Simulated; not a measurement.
## What SnH2 (model cell, started as CdI2 type) distorts into

Aim: this structure of SnH2 (model cell, started as CdI2 type) is to be tested for unstable modes, and one is followed downhill.

Calculated with an electronic-structure code; DFT PBEsol, scalar-relativistic, plane waves, PAW.

The structure was built from a prototype and need not be the compound's stable phase.

## Step 1: Set-up

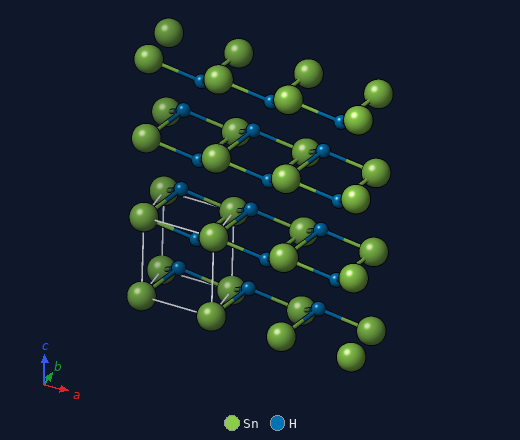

Start, viewed slightly off an axis; tin green, hydrogen blue. 3×1×3 cells are drawn. Bonds to atoms that aren't drawn are left out. Some periodic images of atoms are drawn too.

## Step 2: Phonons on a q mesh

The cell comes from relaxations at this level that are not shown. Stability and thermal properties need the whole zone. Linear response on a 3×3×4 q mesh gives force constants as far as a supercell of that size would.

The input, input.yaml:

```yaml
crystal:
  lattice:
    - [3.5965558943, 0.0, 0.0]
    - [-1.7982779471, 3.1147087706, 0.0]
    - [0.0, 0.0, 3.1406510309]
  atoms:
    - { symbol: Sn, position: [0.0, 0.0, 0.0] }
    - { symbol: H, position: [0.3333333333, 0.6666666667, 0.219013677] }
    - { symbol: H, position: [0.6666666667, 0.3333333333, 0.780986323] }
kpoints:
  mp_grid: { grid: [15, 15, 16] }
hamiltonian:
  xc: pbesol
scf:
  occupations: { method: methfessel_paxton, width: 0.2 }
output:
  eigenvalues: true
phonons:
  method: dfpt
  qmesh: [3, 3, 4]
  temperatures: { t_max: 1000, t_step: 50 }
  qpath:
    path:
      - [[0.0, 0.0, 0.0], [0.5, 0.0, 0.0], [0.33333333, 0.33333333, 0.0], [0.0, 0.0, 0.0], [0.0, 0.0, 0.5], [0.5, 0.0, 0.5], [0.33333333, 0.33333333, 0.5], [0.0, 0.0, 0.5]]
      - [[0.5, 0.0, 0.5], [0.5, 0.0, 0.0]]
      - [[0.33333333, 0.33333333, 0.5], [0.33333333, 0.33333333, 0.0]]
    npoints: 10
```

Run with:

```console
$ dft run input.yaml --threads 4 --pin off --max-ram 7168MiB --backend cpu --events-out ev --progress --plain --runs-dir out
```

Numbers of over 12 decimals in the logs are rounded to 6 here.

What it wrote:

```text
Warning: phonons: the dynamical matrix that this run interpolates holds no multipole term above the dipole-dipole one, and a site of this crystal is no centre of inversion, so its interpolated transverse optical and acoustic branches and sound speeds can stay off near Gamma, and the density of states and the thermodynamics with them. What a run solves at a wave vector of phonons.qpoints, Gamma apart, where the deck admits one, is free of this, and under fd what a larger phonons.supercell samples
Engine: dft, aarch64-unknown-linux-gnu
Pseudopotentials: kind: paw
Pseudopotential: Sn, paw, valence charge 14, recommended cutoff 420 eV (normal), Sn.paw
Pseudopotential: H, paw, valence charge 1, recommended cutoff 420 eV (normal), H.paw
Functional definition: PBEsol
  exchange = pbesol_x
  correlation = pbesol_c
Crystal: 3 atoms, lattice volume = 35.182 Å³
Basis set: ecut = 420 eV, 659 PW (Γ), exchange–correlation on 50×50×48 points (8 copies of the dense FFT grid, shifted against one another)
Bands: 12, of which v1, the nominal top of the filled ones, is band 8 counted from 1 (7 counted from 0)
Symmetry: 12 space group operations
k-points: 376 of 3600
Non-local potential: Sn, projectors of the file, l = 0: 2, l = 1: 2, l = 2: 2, l = 3: 2
Non-local potential: H, projectors of the file, l = 0: 2, l = 1: 1
PAW form: soft (Blöchl's): semilocal exchange-correlation on the pseudo side does not see the compensation charge
PAW frozen core: Sn, regenerated for the run's functional, and the local potential with it (the file was generated under x = pbe(κ = 0.804, μ = 0.219515), c = pbe(β = 0.066725))
PAW one-centre angular grid: Sn, 590 points (default); XC on 64 Gauss nodes
PAW one-centre angular grid: H, 110 points (default); XC on 64 Gauss nodes
Initial density: superposition of atomic densities (neutral atoms: chi_scale 0, normalization atom), corrected by the library's trained network
Initial wavefunctions: pseudopotential atomic-orbital guess
Functional: x = pbesol(κ = 0.804, μ = 0.123457), c = pbesol(β = 0.046)
SCF iter   1: F=—  HF=-5979.805767 eV  |F-HF|=—  |Δ(HF+E_count)|=         —  Δρ=7.45e-3  dr2=1.64e-2  ethr=1.77e-3  ⟨swp⟩=4.9  Hψ=23819  notcnv=0
preconditioner: auto → none  [metal: Δε(μ)=0.041 eV  Ē_g=20.446 eV  σ=0.200 eV  W_gap=0.17  n_scr=8 (ndim 8)  ℏωp=25.0 eV  f_vac=0.000  D(μ)=0.42/eV (n_scr^D=0)  sad-step TF]
SCF iter   2: F=—  HF=-5979.800512 eV  |F-HF|=—  |Δ(HF+E_count)|=   5.26e-3  S|Δr|=    0.00e0  Δρ=3.87e-3  dr2=5.03e-3  ethr=1.02e-4  ⟨swp⟩=1.2  Hψ=7676  notcnv=0
SCF iter   3: F=—  HF=-5979.798637 eV  |F-HF|=—  |Δ(HF+E_count)|=   1.88e-3  S|Δr|=    0.00e0  Δρ=4.90e-4  dr2=3.95e-5  ethr=3.15e-5  ⟨swp⟩=2.8  Hψ=7159  notcnv=0
SCF iter   4: F=—  HF=-5979.798636 eV  |F-HF|=—  |Δ(HF+E_count)|=   1.10e-6  S|Δr|=    0.00e0  Δρ=2.72e-4  dr2=2.54e-5  ethr=2.47e-7  ⟨swp⟩=2.0  Hψ=7486  notcnv=0
SCF iter   5: F=—  HF=-5979.798620 eV  |F-HF|=—  |Δ(HF+E_count)|=   1.53e-5  S|Δr|=    0.00e0  Δρ=3.48e-5  dr2=3.61e-7  ethr=1.59e-7  ⟨swp⟩=2.0  Hψ=7378  notcnv=0
SCF iter   6: F=—  HF=-5979.798620 eV  |F-HF|=—  |Δ(HF+E_count)|=   2.19e-7  S|Δr|=    0.00e0  Δρ=1.09e-5  dr2=2.73e-8  ethr=2.25e-9  ⟨swp⟩=2.0  Hψ=7456  notcnv=0
SCF iter   7: F=—  HF=-5979.798620 eV  |F-HF|=—  |Δ(HF+E_count)|=   1.61e-8  S|Δr|=    0.00e0  Δρ=2.12e-6  dr2=1.09e-9  ethr=1.70e-10  ⟨swp⟩=2.1  Hψ=6881  notcnv=0
SCF iter   8: F=-5979.798620 eV  HF=-5979.798620 eV  |F-HF|=1.82e-12  |Δ(HF+E_count)|=  6.30e-10  S|Δr|=    0.00e0  Δρ=1.37e-7  dr2=2.77e-12  ethr=1.00e-12  ⟨swp⟩=5.2  Hψ=21824  notcnv=0
SCF 1 converged in 8 iterations: F = -5979.798620 eV  dr2 = 2.77e-12
  greatest PAW one-centre occupation: 0.992 electrons in one spin orbital (limit 2), on the Sn atom at site 0 (counted from 0), in its partial waves of l = 2
Initial density: read from a saved state, or passed on in memory by an earlier SCF of this step, an earlier step, the calling program or the single point that the run made first
iter 1 solved again at ethr=1.36e-7 eV; its pass at ethr=3.10e-3 eV (dr2=2.17e-5 eV) is discarded
SCF iter   1: F=—  HF=-5979.798620 eV  |F-HF|=—  |Δ(HF+E_count)|=         —  Δρ=4.33e-7  dr2=8.88e-11  ethr=1.36e-7  ⟨swp⟩=2.9  Hψ=35371  notcnv=0
eigensolver tolerance schedule: the retry pair's looser diagonalisation over-reported the residual by 244275.05 of it (diagonalisation noise at an unbounded share of the residual, at the tolerance the schedule requests for it); recorded, not acted on — ethr = c·dr2/N_el stays at c = 1.0e-1
preconditioner: auto → none  [metal: Δε(μ)=0.039 eV  Ē_g=20.468 eV  σ=0.200 eV  W_gap=0.16  n_scr=8 (ndim 8)  ℏωp=25.0 eV  f_vac=0.000  D(μ)=0.42/eV (n_scr^D=0)]
SCF iter   2: F=—  HF=-5979.798620 eV  |F-HF|=—  |Δ(HF+E_count)|=   2.50e-8  S|Δr|=    0.00e0  Δρ=4.25e-7  dr2=7.58e-11  ethr=1.00e-12  ⟨swp⟩=3.5  Hψ=10696  notcnv=0
SCF iter   3: F=—  HF=-5979.798620 eV  |F-HF|=—  |Δ(HF+E_count)|=  2.73e-11  S|Δr|=    0.00e0  Δρ=2.23e-7  dr2=2.00e-11  ethr=1.00e-12  ⟨swp⟩=1.0  Hψ=4512  notcnv=0
SCF iter   4: F=-5979.798620 eV  HF=-5979.798620 eV  |F-HF|=9.09e-13  |Δ(HF+E_count)|=  1.18e-11  S|Δr|=    0.00e0  Δρ=5.36e-8  dr2=1.06e-12  ethr=1.00e-12  ⟨swp⟩=3.1  Hψ=13729  notcnv=0
SCF 2 converged in 4 iterations: F = -5979.798620 eV  dr2 = 1.06e-12
phonons: the bands overlap, so this run is a metal and interpolates without the dipole-dipole term. If the crystal is really an insulator or semiconductor, its LO-TO splitting is missing
NSCF: frozen V_eff on 376 k-points
WARN: eigensolver did not converge in 5 slots of this pass, the one above among them; of largest residual over every band (k=8): 1 band(s) unlocked (lowest unlocked band 11, counted from 0; max residual 3.19e-4 eV among the unlocked bands, 3.19e-4 eV over every band); of lowest unlocked band (k=7): band 11
NSCF: frozen V_eff on 968 k-points
DFPT response loops at q = (0, 0, 0) (fractional): preconditioner auto → Kerker (q_TF=auto, 2.393 Å⁻¹) (partly filled bands, converged f_vac=0.000); β = 1.00, the filter's whole step (`scf.mixing.beta` (0.50) is not read by the response loops under this deck's `scf.mixing.preconditioner`; to damp them name `kerker` or `kerker_dos`, under which they read `scf.mixing.beta`, and type it under 1.00, their step now; both keys bind the ground state too); Broyden in place of MSR1
NSCF: frozen V_eff on 3840 k-points
DFPT response loops at q = (0, 0, 0.25) (fractional): mixed as the last ones told, above
NSCF: frozen V_eff on 1936 k-points
DFPT response loops at q = (0, 0, -0.5) (fractional): mixed as the last ones told, above
NSCF: frozen V_eff on 3840 k-points
DFPT response loops at q = (0, 0.333333, 0) (fractional): mixed as the last ones told, above
NSCF: frozen V_eff on 3840 k-points
DFPT response loops at q = (0, 0.333333, 0.25) (fractional): mixed as the last ones told, above
NSCF: frozen V_eff on 3840 k-points
DFPT response loops at q = (0, 0.333333, -0.5) (fractional): mixed as the last ones told, above
NSCF: frozen V_eff on 3840 k-points
DFPT response loops at q = (0, 0.333333, -0.25) (fractional): mixed as the last ones told, above
NSCF: frozen V_eff on 3630 k-points
DFPT response loops at q = (0.333333, 0.333333, 0) (fractional): mixed as the last ones told, above
NSCF: frozen V_eff on 7200 k-points
DFPT response loops at q = (0.333333, 0.333333, 0.25) (fractional): mixed as the last ones told, above
NSCF: frozen V_eff on 3630 k-points
DFPT response loops at q = (0.333333, 0.333333, -0.5) (fractional): mixed as the last ones told, above
SCF converged after 8 iterations
Stability not checked: this state was not tested for a lower state beside it, because cold or Methfessel-Paxton smearing, or corrected tetrahedra, fill the levels in a way that the test cannot read (fill_not_monotonic; see scf.lower_state_search)
Free energy (F): -5979.798620 eV
Harris-Foulkes:  -5979.798620 eV  (|F-HF|=1.82e-12)
Internal energy: -5979.798292 eV  (E = F + TS)
E sigma→0 (E₀):  -5979.798538 eV
Entropy (-TS):   -0.000328 eV (-0.109 meV/atom)
Fermi energy:    8.289051 eV
Step filling:    the computed levels leave a gap of 0.0032 eV = 0.0 smearing widths at the electron count; against every level under it full and every level over it empty, smearing changes F+E_penalty+E_count by -0.329 meV and its σ→0 estimate by -0.247 meV
--- Per-component energies (eV) ---
  E_band       = -109.298356
  E_kinetic    = 212.322686
  E_local      = -957.600475  (includes V_loc(G=0)·N_el)
  E_nonlocal   = -28.051176
  E_hartree    = 568.912310
  E_xc         = -396.830852
  E_vxc        = -119.731394  (∫ρ·V_xc dr)
  E_paw        = -4064.961151  (= ΣΔE_a)
  E_vpaw       = -354.060426  (= ΣTr[D̂ρ^β])
  E_aug_tail   = -0.002145  (compensation charges beyond the density's cutoff)
  E_ewald      = -1313.872329
  E_core_change = 0.284840  (= ΣΔE_core)
  E_smearing   = -0.000328  (= −TS)
  E_closure    = -0.000000  (closes the sum)
  Σ components = -5979.798620   (vs F -5979.798620, Δ=0.00e0)
--- Band table (eV; the first three rows and the last of 376) ---
  k-point 0: bands = [... 4 lower, -12.9443, -3.2824, 7.5550, 11.8186, 12.2061, 12.2061, 14.6591, 16.1721]
  k-point 1: bands = [... 4 lower, -12.9477, -3.2266, 7.4214, 11.8319, 12.2678, 12.2678, 13.8579, 16.5515]
  k-point 2: bands = [... 4 lower, -12.9572, -3.0595, 7.0040, 11.8402, 12.4498, 12.4498, 12.9677, 16.6984]
  k-point 375: bands = [... 4 lower, -12.8666, 4.1874, 4.1874, 4.2354, 6.7005, 10.1335, 10.1335, 19.9103]
--- Phonons (Γ-DFPT): 4 representative perturbations + reference (Σ response iterations 13) ---
  ASR residual: 2.372e-4 → 0.000e0 eV/Å²; symmetrization residual: 2.972e-7 eV/Å²
  ASR residual per site (eV/Å²): 2.37e-4 3.72e-5 3.72e-5
  Γ frequencies (cm⁻¹): -280.57 -280.57 0.00 0.00 0.00 454.36 780.91 815.16 815.16
--- Phonons (arbitrary-q DFPT): 10 irreducible q on the 3×3×4 mesh ---
  q = [0.0000, 0.0000, 0.0000] (star 1, of the zone-centre solve; hermiticity 3.95e-7, symmetrization 2.06e-10): -280.57 -280.57 -0.00 0.00 0.00 454.36 780.91 815.16 815.16
  q = [0.0000, 0.0000, 0.2500] (star 2, 4 solved perturbations in 5312 linear systems a pass and spin channel, the states on 1920 of 3600 k-point pairs; hermiticity 1.37e-7, symmetrization 4.61e-9): -106.88 -106.88 76.03 117.49 117.49 564.43 775.29 780.35 780.35
  q = [0.0000, 0.0000, -0.5000] (star 1, 4 solved perturbations in 2688 linear systems a pass and spin channel, the states on 968 of 3600 k-point pairs; hermiticity 1.18e-7, symmetrization 2.53e-9): -61.20 -61.20 120.85 314.28 314.28 681.02 762.14 796.85 796.85
  q = [0.0000, 0.3333, 0.0000] (star 6, 6 solved perturbations on 1920 of 3600 k-point pairs; hermiticity 6.54e-8, symmetrization 2.65e-10): 23.69 25.71 128.12 435.23 458.24 504.01 650.81 790.73 801.76
  q = [0.0000, 0.3333, 0.2500] (star 6, 6 solved perturbations on 1920 of 3600 k-point pairs; hermiticity 7.70e-8, symmetrization 1.93e-10): -23.61 69.30 112.14 337.37 504.04 555.26 676.95 779.81 791.00
  q = [0.0000, 0.3333, -0.5000] (star 6, 6 solved perturbations on 1920 of 3600 k-point pairs; hermiticity 7.99e-8, symmetrization 1.06e-10): -36.41 92.76 123.41 450.60 490.80 547.16 712.08 744.49 802.26
  q = [0.0000, 0.3333, -0.2500] (star 6, 6 solved perturbations on 1920 of 3600 k-point pairs; hermiticity 7.92e-8, symmetrization 1.83e-10): -20.65 57.44 125.67 317.64 518.31 550.69 694.08 754.71 783.26
  q = [0.3333, 0.3333, 0.0000] (star 2, 4 solved perturbations in 4892 linear systems a pass and spin channel, the states on 1815 of 3600 k-point pairs; hermiticity 5.64e-8, symmetrization 3.35e-9): -580.59 14.09 110.41 110.41 481.46 481.46 693.86 719.45 719.45
  q = [0.3333, 0.3333, 0.2500] (star 4, 4 solved perturbations in 9664 linear systems a pass and spin channel, the states on 3600 of 3600 k-point pairs; hermiticity 5.55e-8, symmetrization 2.97e-8): -215.11 97.94 97.94 102.29 414.59 414.59 670.60 741.12 741.12
  q = [0.3333, 0.3333, -0.5000] (star 2, 4 solved perturbations in 4892 linear systems a pass and spin channel, the states on 1815 of 3600 k-point pairs; hermiticity 7.62e-8, symmetrization 6.64e-9): -53.95 74.43 74.43 311.53 339.11 339.11 667.46 753.64 753.64
  sum rule: each row above includes the acoustic sum rule's correction from the zone centre's row sums; it moved no ω² by more than (3.17 cm⁻¹)²
  mesh force constants: q→R imaginary residual 0.00e0; ASR residual 2.372e-4 → 0.000e0 eV/Å²; symmetrization residual 2.220e-15 eV/Å²
  interpolated dispersion: 93 rows × 9 modes
  density of states and harmonic sums: on the 21×21×20 q-mesh, interpolated from the force constants of a 3×3×4 supercell (no non-analytic term)
  largest difference from the sums on the solved wave vectors: F 4.25e-2 eV, S 5.44e-5 and C_V 1.44e-5 eV/K
  zero-point energy: 0.226461 eV/cell   skipped modes (ω ≤ 0): 801, of them read as no rigid motion or as one in doubt: 798 (8.866e-1 modes/cell left out, lowest -580.59 cm⁻¹)   left out of the sums: 9.86e-2 of the cell's modes: C_V's classical limit lies that fraction below 3 k_B per atom; for a crystal, a wire or a layer, F and S can be off by more, and a phonons.interpolated_qmesh denser along its periods is the remedy for the sampling
```

The job ended after 9.6 min (4 threads of Arm Neoverse V2, shared host; peak memory 3.6 GiB; 37 min of CPU time).

Reading the cycles: dr2 is the Hartree energy of the density residual (eV), the measure of convergence; HF is the Harris–Foulkes estimate of the energy, which meets the free energy F at convergence.

Numbers from this step:

```
volume per atom                                         : 11.73 Å³
gap on the k-mesh                                       : 0 eV
sum-rule residual before enforcement                    : 2.37e-4 eV/Å²
lowest frequency on the path                            : -580.6 cm⁻¹
point group                                             : -3m
highest frequency on the path or at a solved wavevector : 856.4 cm⁻¹
highest optical mode at the zone centre (no LO-TO term) : 815.2 cm⁻¹
lowest optical zone-centre mode                         : -280.6 cm⁻¹
lowest mode on the q mesh (acoustic modes at Γ apart)   : -580.6 cm⁻¹
```

Frequencies (cm⁻¹) solved at each irreducible wavevector; negative means imaginary. Frequencies by wavevector, by row:

| q in reciprocal lattice units | star | mode 1 | mode 2 | mode 3 | mode 4 | mode 5 | mode 6 | mode 7 | mode 8 | mode 9 |
| --- | --- | --- | --- | --- | --- | --- | --- | --- | --- | --- |
| 0 0 0 | 1 | -280.6 | -280.6 | 0 | 0 | 0 | 454.4 | 780.9 | 815.2 | 815.2 |
| 0 0 0.25 | 2 | -106.9 | -106.9 | 76 | 117.5 | 117.5 | 564.4 | 775.3 | 780.4 | 780.4 |
| 0 0 -0.5 | 1 | -61.2 | -61.2 | 120.8 | 314.3 | 314.3 | 681 | 762.1 | 796.9 | 796.9 |
| 0 0.3333 0 | 6 | 23.7 | 25.7 | 128.1 | 435.2 | 458.2 | 504 | 650.8 | 790.7 | 801.8 |
| 0 0.3333 0.25 | 6 | -23.6 | 69.3 | 112.1 | 337.4 | 504 | 555.3 | 677 | 779.8 | 791 |
| 0 0.3333 -0.5 | 6 | -36.4 | 92.8 | 123.4 | 450.6 | 490.8 | 547.2 | 712.1 | 744.5 | 802.3 |
| 0 0.3333 -0.25 | 6 | -20.6 | 57.4 | 125.7 | 317.6 | 518.3 | 550.7 | 694.1 | 754.7 | 783.3 |
| 0.3333 0.3333 0 | 2 | -580.6 | 14.1 | 110.4 | 110.4 | 481.5 | 481.5 | 693.9 | 719.5 | 719.5 |
| 0.3333 0.3333 0.25 | 4 | -215.1 | 97.9 | 97.9 | 102.3 | 414.6 | 414.6 | 670.6 | 741.1 | 741.1 |
| 0.3333 0.3333 -0.5 | 2 | -54 | 74.4 | 74.4 | 311.5 | 339.1 | 339.1 | 667.5 | 753.6 | 753.6 |

Interpolated from a 3×3×4 q mesh. The phonon branches at the labelled points (cm⁻¹):

| point | branch 1 | branch 2 | branch 3 | branch 4 | branch 5 | branch 6 | branch 7 | branch 8 | branch 9 |
| --- | --- | --- | --- | --- | --- | --- | --- | --- | --- |
| Γ | -281 | -281 | 0 | 0 | 0 | 454 | 781 | 815 | 815 |
| M | 17 | 33 | 82 | 319 | 463 | 600 | 675 | 730 | 744 |
| K | -581 | 14 | 110 | 110 | 482 | 482 | 694 | 720 | 720 |
| Γ | -281 | -281 | 0 | 0 | 0 | 454 | 781 | 815 | 815 |
| A | -61 | -61 | 121 | 314 | 314 | 681 | 762 | 797 | 797 |
| L | -82 | -27 | 136 | 321 | 463 | 607 | 669 | 724 | 794 |
| H | -54 | 74 | 74 | 312 | 339 | 339 | 668 | 754 | 754 |
| A | -61 | -61 | 121 | 314 | 314 | 681 | 762 | 797 | 797 |
| jump to L | -82 | -27 | 136 | 321 | 463 | 607 | 669 | 724 | 794 |
| M | 17 | 33 | 82 | 319 | 463 | 600 | 675 | 730 | 744 |
| jump to H | -54 | 74 | 74 | 312 | 339 | 339 | 668 | 754 | 754 |
| K | -581 | 14 | 110 | 110 | 482 | 482 | 694 | 720 | 720 |

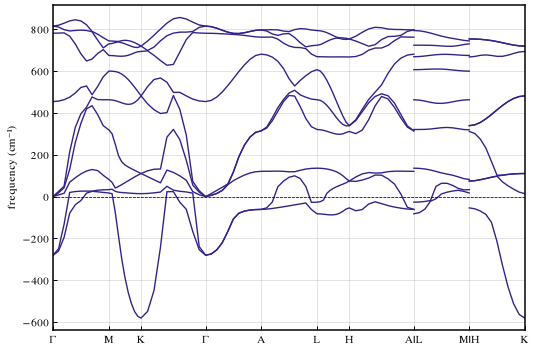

Phonon branches along the path.

Symmetry leaves 10 wavevectors to solve. The lowest mode among them, the acoustic zeros apart, lies at q = (0.333, 0.333, 0) and is imaginary, 580.6i cm⁻¹, so the energy falls along it.

## Step 3: The mode frozen in, largest atomic shift 0 Å

The mode followed lies at Γ with frequency 280.6i cm⁻¹ and is 2-fold degenerate, one of the unstable modes though not the softest. At small amplitude the distorted cell has space group no. 8 by a symmetry search on the positions. The undistorted cell that holds it gives the zero of energy on the same k mesh.

input.yaml, the sections that differ from step 2:

```yaml
output:
  forces: true
  stress: true
  eigenvalues: true
# crystal, kpoints, hamiltonian, scf: as in step 2
# phonons: removed
```

What it wrote:

```text
[...]
Crystal: 3 atoms, lattice volume = 35.182 Å³
Basis set: ecut = 420 eV, 659 PW (Γ), exchange–correlation on 50×50×48 points (8 copies of the dense FFT grid, shifted against one another)
Bands: 12, of which v1, the nominal top of the filled ones, is band 8 counted from 1 (7 counted from 0)
Symmetry: 12 space group operations
[...]
k-points: 376 of 3600
[...]
--- Band table (eV; the first three rows and the last of 376) ---
  k-point 0: bands = [... 4 lower, -12.9447, -3.2824, 7.5550, 11.8185, 12.2061, 12.2061, 14.6591, 16.1721]
  k-point 1: bands = [... 4 lower, -12.9481, -3.2266, 7.4214, 11.8318, 12.2678, 12.2678, 13.8579, 16.5515]
  k-point 2: bands = [... 4 lower, -12.9576, -3.0596, 7.0040, 11.8402, 12.4497, 12.4497, 12.9677, 16.6984]
  k-point 375: bands = [... 4 lower, -12.8670, 4.1874, 4.1874, 4.2353, 6.7005, 10.1335, 10.1335, 19.9103]
[key lines of the parts left out:]
SCF converged after 6 iterations
Free energy (F): -5979.798620 eV
Fermi energy:    8.289023 eV
P = ⅓ Tr σ = -0.0026 GPa (-0.026 kbar)
```

The job ended after 1.8 s (4 threads; peak memory 0.44 GiB).

Numbers from this step:

- pressure: -0.002569 GPa
- energy from the undistorted cell: 0 meV/atom

The run ends at a pressure of 0.00 GPa.

(Part 1 of 3 ends here.)

[Logs are printed without paths, hosts, clocks, repeated set-up lines and the standing remarks that a program may print on its own settings, such as how far it seeks lower states.]

[Hosts, paths, dates, database ids (printed as entryN), source tags and the programs' standing remarks are cut or masked in the printed files.]
